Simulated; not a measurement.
# Nudged elastic band of AlN₂H₇O (part 2 of 2)

AlN₂H₇O; RKS B3LYP-D4/6-31G*. It belongs to a series of runs on one base structure; here: band between the two ends.

Geometry of the input (Å):
```
Al -0.1698  -0.0443  0.1233
H  -0.1847  -1.0302  1.3776
N  1.4992  0.4062  -0.5834
H  2.2823  -0.2034  -0.3630
H  1.5749  0.6416  -1.5698
N  -1.5703  -0.0357  -0.9972
H  -2.5091  -0.2940  -0.7198
H  -1.5971  0.4318  -1.8948
O  0.0841  1.7450  1.0922
H  0.9802  1.7243  0.6287
H  0.2423  1.6266  2.0438
```

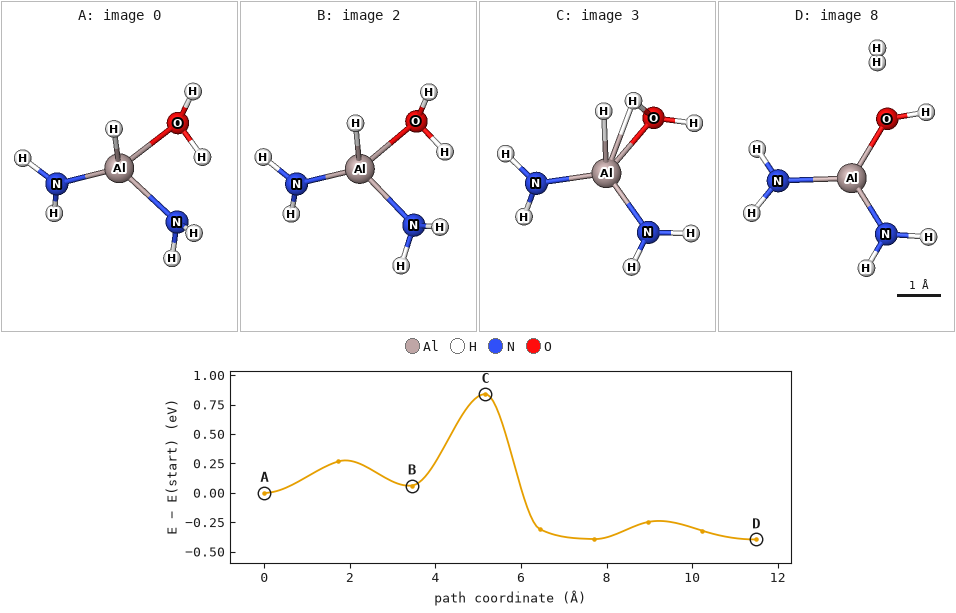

*Images of the last band (counted from 0; ball-and-stick, seen at a tilt) above the energy along the path; the line is a cubic interpolation that uses the forces.*

The highest image is number 3, 0.840 eV above the start and 1.236 eV above the end (the climbing image); the end lies 0.396 eV below the start. The path is 11.49 Å long. The band converged in 21 iterations.

```
Total energy: -11739.60309442 eV, -431.4224563312 hartree
Atom 0 at    -0.027926     0.345746    -0.073663 Å, force     0.002166    -0.003681    -0.003687 eV/Å
Atom 1 at    -0.220429    -0.234263     1.620693 Å, force    -0.000774     0.002711    -0.001000 eV/Å
Atom 2 at     1.554715     0.184800    -0.887524 Å, force     0.005694     0.000939    -0.000378 eV/Å
Atom 3 at     1.754727    -0.562563    -1.540523 Å, force    -0.003610    -0.002162    -0.000632 eV/Å
Atom 4 at     2.414939     0.654386    -0.636645 Å, force    -0.001239     0.001167     0.001250 eV/Å
Atom 5 at    -1.528230    -0.100232    -0.920963 Å, force    -0.002496    -0.000353     0.004339 eV/Å
Atom 6 at    -2.384309    -0.375284    -0.457696 Å, force     0.000207    -0.000149    -0.001286 eV/Å
Atom 7 at    -1.689920     0.035812    -1.910395 Å, force     0.001629     0.001050    -0.000269 eV/Å
Atom 8 at     0.000486     1.866035     1.051005 Å, force    -0.005014     0.007809    -0.001428 eV/Å
Atom 9 at     0.851366     2.315291     1.190972 Å, force     0.000631    -0.002016     0.001041 eV/Å
Atom 10 at    -0.093219     0.838270     1.702438 Å, force     0.002807    -0.005315     0.002050 eV/Å
Dipole moment:     0.314348     0.146174    -0.000984 e Å
this run last wrote the band of iteration 21 to [file]
```

**The last band as extended XYZ (Å, eV, eV/Å)**
```
11
Properties=species:S:1:pos:R:3:forces:R:3 image=0 energy=-11740.44298
Al   -0.1698   -0.0443    0.1233    0.0001   0.0011   0.0060
H    -0.1847   -1.0302    1.3776   -0.0018  -0.0009  -0.0019
N     1.4992    0.4062   -0.5834   -0.0023   0.0090  -0.0098
H     2.2823   -0.2034   -0.3630    0.0016  -0.0068   0.0035
H     1.5749    0.6416   -1.5698    0.0029  -0.0008   0.0032
N    -1.5703   -0.0357   -0.9972    0.0060   0.0032  -0.0058
H    -2.5091   -0.2940   -0.7198    0.0029   0.0008   0.0004
H    -1.5971    0.4318   -1.8948   -0.0069  -0.0038   0.0045
O     0.0841    1.7450    1.0922    0.0060  -0.0018   0.0017
H     0.9802    1.7243    0.6287   -0.0065  -0.0015  -0.0015
H     0.2423    1.6266    2.0438   -0.0020   0.0014  -0.0004
11
Properties=species:S:1:pos:R:3:forces:R:3 image=1 energy=-11740.17598
Al   -0.0602   -0.0064    0.0816   -0.0081  -0.0148  -0.0027
H    -0.2643   -0.7575    1.4863    0.0018  -0.0122  -0.0104
N     1.5971    0.1215   -0.6737    0.0110   0.0098   0.0129
H     1.8820   -0.5621   -1.3681    0.0413  -0.0422   0.0814
H     2.0126    1.0066   -0.9435   -0.0522   0.0545  -0.1008
N    -1.5505   -0.0668   -0.9173   -0.0114   0.0111   0.0005
H    -2.4115   -0.4940   -0.5977   -0.0037   0.0079  -0.0044
H    -1.6391    0.2176   -1.8846    0.0059   0.0171   0.0003
O     0.1751    1.8457    0.9702    0.0014  -0.0211  -0.0073
H     1.1333    1.8963    1.1389    0.0167  -0.0196   0.0218
H    -0.2423    1.7671    1.8456   -0.0027   0.0095   0.0088
11
Properties=species:S:1:pos:R:3:forces:R:3 image=2 energy=-11740.38034
Al   -0.1071    0.0035    0.1308   -0.0191  -0.0500   0.0112
H    -0.1489   -0.7498    1.5442    0.0099  -0.0508  -0.0078
N     1.5090    0.3902   -0.6720   -0.0143   0.0152   0.0257
H     1.6201    0.1518   -1.6542   -0.0050   0.1057  -0.0054
H     2.3649    0.0989   -0.2077   -0.0040  -0.0645   0.0307
N    -1.5201   -0.1965   -0.9554   -0.0193  -0.0216   0.0356
H    -2.4208   -0.5010   -0.6071   -0.0072  -0.0060  -0.0311
H    -1.6156    0.1392   -1.9049    0.0201   0.0148  -0.0040
O    -0.0316    1.8609    0.9897   -0.0014  -0.0082  -0.0043
H     0.8210    2.0774    0.5458    0.0153  -0.0328  -0.0772
H     0.1614    1.6936    1.9285    0.0250   0.0981   0.0265
11
Properties=species:S:1:pos:R:3:forces:R:3 image=3 energy=-11739.60284
Al   -0.0279    0.3457   -0.0737    0.0022  -0.0037  -0.0037
H    -0.2204   -0.2343    1.6207   -0.0008   0.0027  -0.0010
N     1.5547    0.1848   -0.8875    0.0057   0.0009  -0.0004
H     1.7547   -0.5626   -1.5405   -0.0036  -0.0022  -0.0006
H     2.4149    0.6544   -0.6366   -0.0012   0.0012   0.0013
N    -1.5282   -0.1002   -0.9210   -0.0025  -0.0004   0.0043
H    -2.3843   -0.3753   -0.4577    0.0002  -0.0001  -0.0013
H    -1.6899    0.0358   -1.9104    0.0016   0.0010  -0.0003
O     0.0005    1.8660    1.0510   -0.0050   0.0078  -0.0014
H     0.8514    2.3153    1.1910    0.0006  -0.0020   0.0010
H    -0.0932    0.8383    1.7024    0.0028  -0.0053   0.0021
11
Properties=species:S:1:pos:R:3:forces:R:3 image=4 energy=-11740.74964
Al    0.0366    0.7692   -0.3722    0.0170   0.0820  -0.0587
H    -0.2922   -0.5044    2.1071   -0.0121  -0.0467   0.0951
N     1.6135    0.2159   -0.9829    0.0004   0.0084  -0.0176
H     1.7542   -0.6343   -1.5127    0.0042  -0.0149   0.0071
H     2.4941    0.6927   -0.8430    0.0179   0.0069  -0.0421
N    -1.4677    0.0150   -0.9463   -0.0086   0.0056  -0.0162
H    -2.3516    0.0422   -0.4551    0.0148   0.0800   0.0154
H    -1.6164   -0.2760   -1.9034    0.0229  -0.0626   0.0056
O    -0.0394    2.0719    0.7555   -0.0094   0.0478  -0.0580
H     0.7636    2.3347    1.2226   -0.0157   0.0069   0.0009
H    -0.2626    0.2410    2.0681   -0.0314  -0.1135   0.0685
11
Properties=species:S:1:pos:R:3:forces:R:3 image=5 energy=-11740.83514
Al    0.1110    0.7640   -0.5137   -0.0402   0.0066  -0.0417
H    -0.5311   -0.3700    2.9657    0.0030  -0.0051   0.0109
N     1.6559    0.2847   -1.2592   -0.0062   0.0191   0.0245
H     1.7670   -0.5046   -1.8822    0.0062  -0.0064  -0.0047
H     2.5264    0.7938   -1.1822    0.0036  -0.0117  -0.0013
N    -1.4294    0.0770   -1.0654    0.0236  -0.0203  -0.0045
H    -2.3077    0.1987   -0.5784    0.0130   0.0056  -0.0125
H    -1.5594   -0.4702   -1.9058   -0.0136   0.0144   0.0182
O     0.0340    1.9103    0.7664    0.0111  -0.0136   0.0128
H     0.8147    2.0886    1.3038   -0.0032   0.0075  -0.0008
H    -0.4492    0.1956    2.4886    0.0028   0.0040  -0.0008
11
Properties=species:S:1:pos:R:3:forces:R:3 image=6 energy=-11740.69024
Al    0.1026    0.7045   -0.5488    0.0230   0.0198   0.0275
H    -0.5365   -0.2547    3.0241    0.0018  -0.0008   0.0032
N     1.6591    0.2641   -1.2842   -0.0217  -0.0020  -0.0096
H     1.7412   -0.4886   -1.9561    0.0036  -0.0005  -0.0002
H     2.5650    0.6724   -1.0964   -0.0009   0.0164  -0.0116
N    -1.4004   -0.0990   -1.1053   -0.0078  -0.0196  -0.0106
H    -2.0115   -0.5420   -0.4281   -0.0276   0.0393   0.0367
H    -1.9811    0.3252   -1.8198    0.0243  -0.0295  -0.0502
O     0.0541    1.8718    0.7157    0.0019  -0.0063   0.0090
H     0.8700    2.2158    1.1004    0.0015  -0.0119   0.0043
H    -0.4304    0.2986    2.5361    0.0019  -0.0052   0.0013
11
Properties=species:S:1:pos:R:3:forces:R:3 image=7 energy=-11740.76358
Al    0.0846    0.7215   -0.5538    0.0177  -0.0355   0.0334
H    -0.4348   -0.2013    3.0406    0.0066   0.0089  -0.0011
N     1.6304    0.1591   -1.2310   -0.0223  -0.0147   0.0011
H     1.6871   -0.4533   -2.0347    0.0068   0.0061  -0.0076
H     2.5567    0.4374   -0.9361    0.0015  -0.0258   0.0247
N    -1.4562    0.0257   -1.1229    0.0173   0.0332  -0.0001
H    -1.6667   -0.9626   -1.0768    0.0370  -0.0495  -0.0995
H    -2.3205    0.5507   -1.0954   -0.0454   0.0286   0.0768
O     0.0462    1.9476    0.6507   -0.0290   0.0306  -0.0040
H     0.8532    2.3872    0.9435    0.0010   0.0149  -0.0282
H    -0.3478    0.3559    2.5537    0.0088   0.0031   0.0047
11
Properties=species:S:1:pos:R:3:forces:R:3 image=8 energy=-11740.83852
Al    0.0016    0.6988   -0.5673    0.0041  -0.0020   0.0033
H     0.0463   -0.0192    3.1916   -0.0019   0.0094  -0.0066
N     1.5623    0.0696   -1.1478    0.0087   0.0005   0.0012
H     1.6614   -0.6979   -1.7997    0.0009  -0.0030  -0.0009
H     2.4738    0.4206   -0.8857   -0.0036   0.0000  -0.0034
N    -1.5386    0.0897   -1.2037   -0.0080   0.0006  -0.0008
H    -1.6526   -0.5967   -1.9372    0.0055   0.0134   0.0108
H    -2.4393    0.4088   -0.8720    0.0003  -0.0063  -0.0048
O    -0.0996    1.9200    0.6386   -0.0129   0.0036  -0.0027
H     0.6833    2.2337    1.1046    0.0056  -0.0043  -0.0049
H    -0.0663    0.4406    2.6163    0.0013  -0.0120   0.0087
```

**Summary**

| quantity | value |
| --- | --- |
| outcome | converged |
| highest image above the start | 0.840 eV |
| highest image above the end | 1.236 eV |
| wall time | 7.7 min |
| peak memory | 0.15 GiB |

**Remarks**

Whether the highest image is a saddle point, and of what order, was not checked.

Hardware: one thread of Arm Neoverse V2. The host was shared, and the program was a development build.
